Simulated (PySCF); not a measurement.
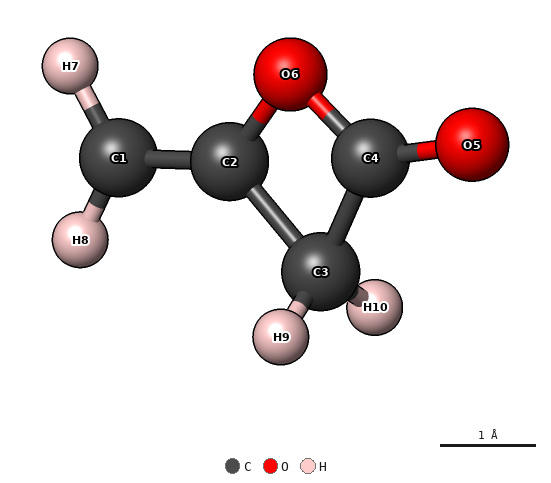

This is the input geometry for a relaxation of C$_{4}$H$_{4}$O$_{2}$. Style: ball-and-stick. Shown at a tilt.

The start comes from MMFF94s. Its atoms were then displaced at random by about 0.03 Å.

All numbers below come from PySCF 2.14.0, density-fitted response routines, PBE0-D3(BJ)/def2-SVP geometry optimisation, gas phase.

```xyz
10

C     1.7767   -0.3096    0.3491
C     0.4144    0.1104    0.2411
C    -0.7696   -0.4154   -0.6155
C    -1.3117    0.7075    0.1668
O    -2.5246    1.1671    0.2291
O    -0.2736    1.0503    0.8341
H     2.4084    0.2853    1.0160
H     2.1574   -1.0288   -0.2778
H    -0.6675   -0.2263   -1.6094
H    -1.0853   -1.4173   -0.3291
```

Where does the relaxation end?

Answer. The largest move after the best rigid fit is that of C2, 0.10 Å. By element the largest moves are C 0.10 Å, O 0.09 Å, H 0.08 Å. Near-neighbour distances that change, for instance: C4–O5 1.299 → 1.181 Å, C1–C2 1.430 → 1.323 Å, C4–O6 1.281 → 1.380 Å, C2–O6 1.307 → 1.395 Å. Bond angles that change, for instance: C3–C4–O5 129.8° → 139.4°, C2–C3–C4 74.3° → 82.3°, C1–C2–C3 132.0° → 139.9°. The energy falls by 1.672 eV in 7 geometry steps. Cost: 29 s on 1 thread of Arm Neoverse V1, with other jobs on the host.

Step by step:

| step | E − E(0), eV |
| --- | --- |
| 0 | 0.0000 |
| 1 | -1.3525 |
| 2 | -1.5870 |
| 3 | -1.6574 |
| 4 | -1.6678 |
| 5 | -1.6711 |
| 6 | -1.6715 |
| 7 | -1.6716 |

The structure at the end:

```xyz
10

C     1.7514   -0.2481    0.3404
C     0.4696    0.0440    0.1893
C    -0.7299   -0.4145   -0.5922
C    -1.4081    0.7086    0.1825
O    -2.4731    1.2085    0.2882
O    -0.2454    1.0475    0.8438
H     2.3725    0.3191    1.0351
H     2.1959   -1.0614   -0.2327
H    -0.6965   -0.2591   -1.6804
H    -1.1118   -1.4213   -0.3695
```

After the run, drawn alike:

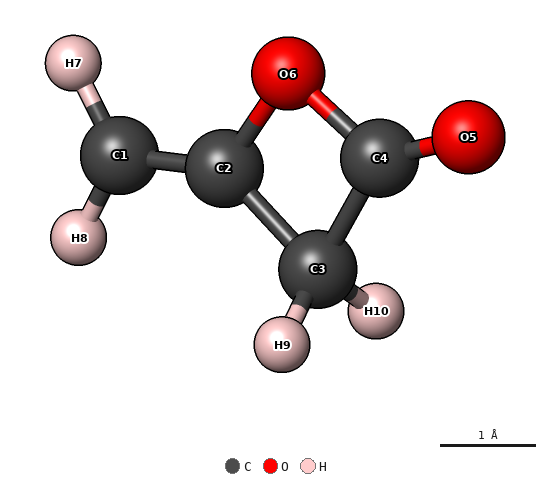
